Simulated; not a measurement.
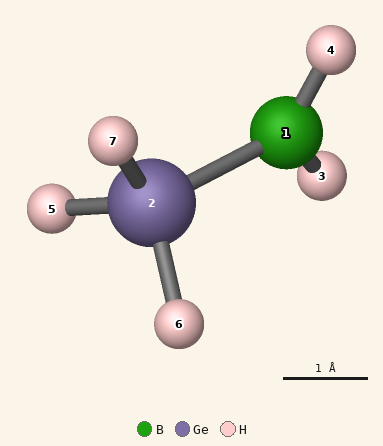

Figure 1. The input geometry (ball-and-stick view, seen at a tilt; atoms are numbered from 1 in the order of the input). Sticks mark near contacts. Bond lengths as drawn: B–Ge 2.06 Å, B–H 1.19 Å and Ge–H 1.54 Å.

**GeBH$_{5}$: geometry relaxation**

- system: GeBH$_{5}$, SMILES [BH2][GeH3]
- method: PBE0/def2-SVP, RKS

The geometry comes from this level: PBE0-D4/def2-TZVP. Figures and captions count atoms from 1; the log counts them from 0 in places.

The input:
```yaml
crystal:
  periodic: [false, false, false]
  atoms:
    - symbol: B
      position_ang: [0.007500, -1.219800, 0.268100]
    - symbol: Ge
      position_ang: [0.048900, 0.786100, -0.183400]
    - symbol: H
      position_ang: [-1.044400, -1.784600, 0.312800]
    - symbol: H
      position_ang: [0.997700, -1.849300, 0.488600]
    - symbol: H
      position_ang: [-0.601100, 1.019700, -1.562200]
    - symbol: H
      position_ang: [-0.799800, 1.566200, 0.840700]
    - symbol: H
      position_ang: [1.452500, 1.413700, -0.210300]
basis:
  gaussian: {orbitals: def2-SVP}
hamiltonian: {xc: {name: PBE0}}
relax: {}
```

Hardware: 1 thread of Arm Neoverse V2, 24 GiB of memory available, shared host.

Run as:
```bash
dft run input.yaml --threads 1 --pin off --max-ram 3480MiB --events-out events.jsonl --progress --plain --runs-dir runs
```

Log:
```
The last accepted step is kept in runs//last_step.txt (removed where the run ends without a failure and the disk answers)
Functional definition: PBE0
  name "PBE0"
  parameter a = 0.25
  parameter kappa = 0.804
  parameter beta = 0.06672455060314922
  exchange = (1 - a)*pbe_x(kappa = kappa, mu = beta*pi^2/3) + a*exact_x
  correlation = pbe_c(beta = beta)
778 factors; integrals over basis functions are off by at most 4.0e-4 eV
mean field evaluation 1: about -57258.0166 eV, gradient 1.6e1 eV
mean field evaluation 2: about -57258.3193 eV, gradient 1.3e1 eV
mean field evaluation 4: about -57258.6077 eV, gradient 4.1e-1 eV
mean field evaluation 8: about -57258.6151 eV, gradient 1.1e-2 eV
mean field -57258.61507863 eV, -2104.2152928564 hartree, gradient 9.1e-6 eV, S^2 0.000000; 0 other end points of the search recorded, 0 dependent functions left out
the calculation of the forces begins
reference -57258.61510460 eV, -2104.2152938108 hartree; 21, 21 occupied and 50, 50 virtual orbitals, 778 factors
relax step   1: F+E_penalty+E_count = -57258.61507863 eV  Δ(F+E_penalty+E_count) = +0.000e0 eV  max|allowed force component| = 2.886e-1 eV/Å  Δτ_max = 0.0000 Å  (23 SCF iters, accepted)
these checks for a lower state are left out or cut short: starts, cluster_reference, orbital_swaps, neighbouring_geometries, increment
778 factors; integrals over basis functions are off by at most 4.1e-4 eV
mean field evaluation 16: about -57258.6189 eV, gradient 4.4e-1 eV
mean field -57258.61939694 eV, -2104.2154515515 hartree, gradient 8.8e-6 eV, S^2 0.000000; 0 other end points of the search recorded, 0 dependent functions left out
the calculation of the forces begins
reference -57258.61942295 eV, -2104.2154525073 hartree; 21, 21 occupied and 50, 50 virtual orbitals, 778 factors
relax step   2: F+E_penalty+E_count = -57258.61939694 eV  Δ(F+E_penalty+E_count) = -4.318e-3 eV  max|allowed force component| = 8.694e-2 eV/Å  Δτ_max = 0.0107 Å  (22 SCF iters, accepted)
these checks for a lower state are left out or cut short: starts, cluster_reference, orbital_swaps, neighbouring_geometries, increment
778 factors; integrals over basis functions are off by at most 4.2e-4 eV
mean field -57258.61971656 eV, -2104.2154632972 hartree, gradient 8.1e-6 eV, S^2 0.000000; 0 other end points of the search recorded, 0 dependent functions left out
the calculation of the forces begins
reference -57258.61974258 eV, -2104.2154642533 hartree; 21, 21 occupied and 50, 50 virtual orbitals, 778 factors
relax step   3: F+E_penalty+E_count = -57258.61971656 eV  Δ(F+E_penalty+E_count) = -3.196e-4 eV  max|allowed force component| = 5.145e-3 eV/Å  Δτ_max = 0.0033 Å  (21 SCF iters, accepted)
778 factors; integrals over basis functions are off by at most 4.2e-4 eV
mean field evaluation 32: about -57258.6122 eV, gradient 4.0e-1 eV
```

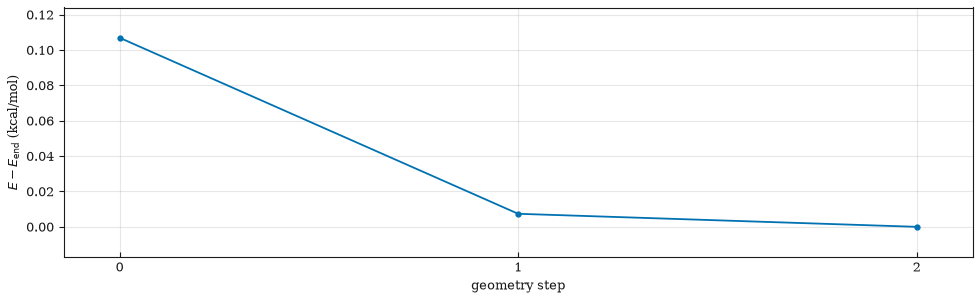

Figure 2. Progress of the relaxation, step by step (the first geometry is step 0 here and step 1 in the log). The energy falls by 0.11 kcal/mol in 2 geometry steps. Largest force component: 0.29 eV/Å at the start, 0.0051 eV/Å at the end. The largest moves after the best rigid fit, 0.014 Å, are those of H3 and H4. Largest moves by element: H 0.014 Å, Ge 0.003 Å. B stays in place. Among the contacts that change: B1–H3 1.195 → 1.208 Å. (Atoms are counted from 1 in the order of the input.)

```
mean field -57258.61971656 eV, -2104.2154632972 hartree, gradient 8.1e-6 eV, S^2 0.000000; 1 other end points of the search recorded, 0 dependent functions left out
the calculation of the forces begins
reference -57258.61974258 eV, -2104.2154642533 hartree; 21, 21 occupied and 50, 50 virtual orbitals, 778 factors
Total energy: -57258.61974258 eV, -2104.2154642533 hartree
Atom 0 at     0.007325    -1.219940     0.268447 Å, force     0.000357     0.002371    -0.005145 eV/Å
Atom 1 at     0.048640     0.788793    -0.184098 Å, force    -0.000635    -0.001109     0.001551 eV/Å
Atom 2 at    -1.055238    -1.793096     0.313878 Å, force    -0.000427    -0.001543     0.001848 eV/Å
Atom 3 at     1.008853    -1.856376     0.490856 Å, force     0.000450    -0.001302     0.001859 eV/Å
Atom 4 at    -0.602122     1.024351    -1.565313 Å, force     0.000650     0.000705     0.002309 eV/Å
Atom 5 at    -0.801256     1.571623     0.841264 Å, force     0.000976     0.000833    -0.002368 eV/Å
Atom 6 at     1.455099     1.416646    -0.210734 Å, force    -0.001371     0.000045    -0.000054 eV/Å
Dipole moment:    -0.000702    -0.097765     0.022288 e Å
```

Trajectory as extended XYZ (Å, eV, eV/Å), 3 frames, from step=1 to step=3:
```
7
Properties=species:S:1:pos:R:3:forces:R:3 step=1 energy=-57258.61508
B     0.0075   -1.2198    0.2681    0.0136   0.2864  -0.0644
Ge    0.0489    0.7861   -0.1834    0.0063  -0.0198   0.0037
H    -1.0444   -1.7846    0.3128   -0.2886  -0.1557   0.0127
H     0.9977   -1.8493    0.4886    0.2744  -0.1727   0.0609
H    -0.6011    1.0197   -1.5622   -0.0201   0.0123  -0.0400
H    -0.7998    1.5662    0.8407   -0.0266   0.0287   0.0283
H     1.4525    1.4137   -0.2103    0.0409   0.0210  -0.0013
7
Properties=species:S:1:pos:R:3:forces:R:3 step=2 energy=-57258.61940
B     0.0076   -1.2212    0.2682    0.0029   0.0869  -0.0179
Ge    0.0490    0.7873   -0.1837   -0.0013   0.0046  -0.0019
H    -1.0528   -1.7909    0.3137   -0.0727  -0.0443   0.0039
H     1.0063   -1.8553    0.4907    0.0696  -0.0477   0.0157
H    -0.6022    1.0242   -1.5640   -0.0017  -0.0010  -0.0059
H    -0.8010    1.5711    0.8402   -0.0029   0.0013   0.0056
H     1.4543    1.4168   -0.2108    0.0062   0.0001   0.0005
7
Properties=species:S:1:pos:R:3:forces:R:3 step=3 energy=-57258.61972
B     0.0073   -1.2199    0.2684    0.0004   0.0024  -0.0051
Ge    0.0486    0.7888   -0.1841   -0.0006  -0.0011   0.0016
H    -1.0552   -1.7931    0.3139   -0.0004  -0.0015   0.0018
H     1.0089   -1.8564    0.4909    0.0004  -0.0013   0.0019
H    -0.6021    1.0244   -1.5653    0.0006   0.0007   0.0023
H    -0.8013    1.5716    0.8413    0.0010   0.0008  -0.0024
H     1.4551    1.4166   -0.2107   -0.0014   0.0000  -0.0001
```

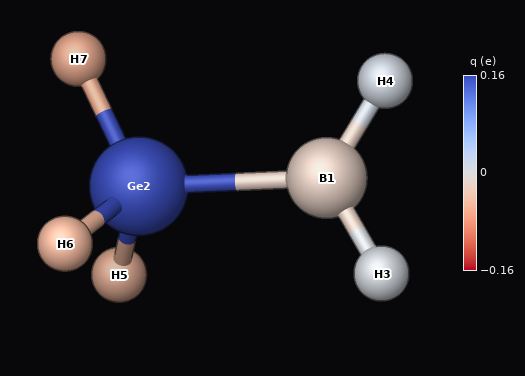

Figure 3. Mulliken charges, as the colour of each atom (ball-and-stick view, seen at a tilt; atoms are numbered from 1 in the order of the input). By element: B −0.02, Ge +0.16 and H −0.06 to +0.01 e.

Results in brief:

```json
{"quantity": "outcome", "value": "converged"}
{"quantity": "total energy", "value": "−2104.215464 hartree"}
{"quantity": "basis functions", "value": "71"}
{"quantity": "largest force", "value": "0.006 eV/Å"}
{"quantity": "SCF solution under orbital rotations", "value": "stable"}
{"quantity": "dipole moment", "value": "0.48 D"}
{"quantity": "wall time", "value": "6.6 s"}
{"quantity": "peak memory", "value": "0.13 GiB"}
```
